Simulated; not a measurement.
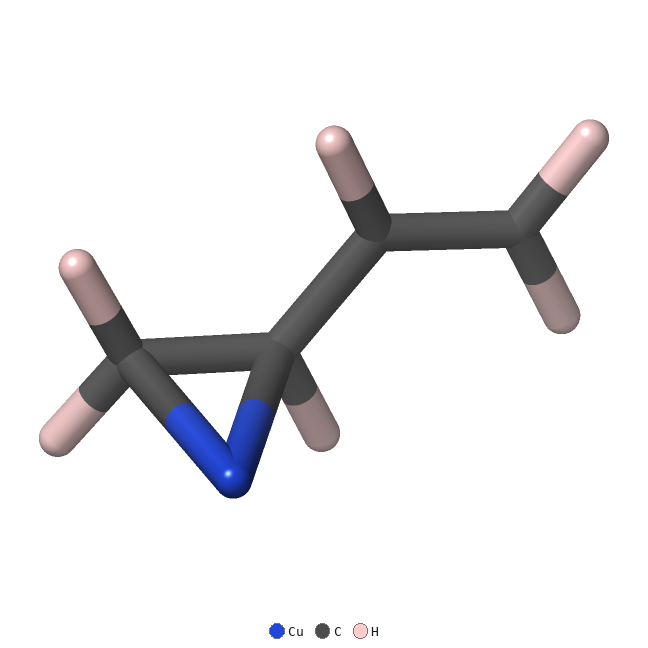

The species has charge +1 and is a spin singlet. The computed structure is the end point of a PBE0-D4/def2-TZVP optimisation. Other spin states may lie lower. Properties computed with RKS PBE-D4/def2-TZVPPD.

**What is the dispersion correction?**

−20.4 kJ/mol.

The PBE-D4/def2-TZVPPD run behind this (11 atoms in its input) took 1.7 s of wall time on one NVIDIA H100 GPU, with 2 threads (processor not recorded). The GPU was shared, and the program was a development build.
